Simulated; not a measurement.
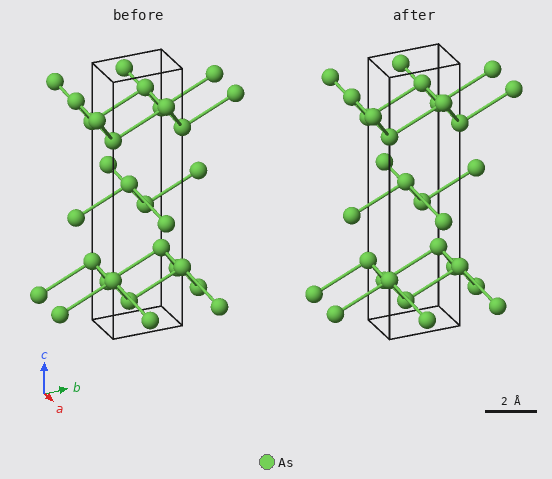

The structure of crystalline As (built on the A7 type) (coarse preliminary run) before (left) and after (right) a relaxation, at one scale.

The picture is a ball-and-stick view of the conventional cell (3 times the calculation's cell), seen slightly off an axis. Lengths and directions refer to the drawn axes.

Theory: DFT PBE, scalar-relativistic, plane waves, PAW.

The input:
```yaml
crystal:
  lattice:
    - [1.87975, 1.0852741685, 3.4857666667]
    - [-1.87975, 1.0852741685, 3.4857666667]
    - [0.0, -2.170548337, 3.4857666667]
  atoms:
    - { symbol: As, position: [0.22754, 0.22754, 0.22754] }
    - { symbol: As, position: [0.77246, 0.77246, 0.77246] }
basis:
  ecutwfc: 600
  ecutrho_ratio: 5
kpoints:
  mp_grid: { grid: [6, 6, 6] }
hamiltonian:
  xc: pbe
scf:
  occupations: { method: gaussian, width: 0.05 }
output:
  forces: true
  stress: true
  eigenvalues: true
relax:
  f_tol: 0.03
  max_steps: 60
  cell: { stress_tol: 0.3 }
```

### Describe what moved and what it gained.

The largest moves relative to the cell, 0.013 Å, are those of As1 and As2. As2 goes along +c. Cell: a 3.760 → 3.822 Å (+1.7 %), b 3.759 → 3.822 Å (+1.7 %), c 10.457 → 10.664 Å (+2.0 %). Volume +5.4 %. Near-neighbour distances that change, for instance: As1–As2 2.516 → 2.547 Å. The space group stays R-3m (No. 166). The energy falls by 11.0 meV per atom in 4 accepted moves (5 points after the start). The largest force component goes from 0.11 to 0.00021 eV/Å. Pressure: 3.46 GPa at the start and 0.01 GPa at the end. At 1 point the geometry stayed and the basis and grid were re-selected for the new cell (energy shift of less than 0.05 meV per atom at most each time). The run took roughly 12 core-seconds on a shared host.
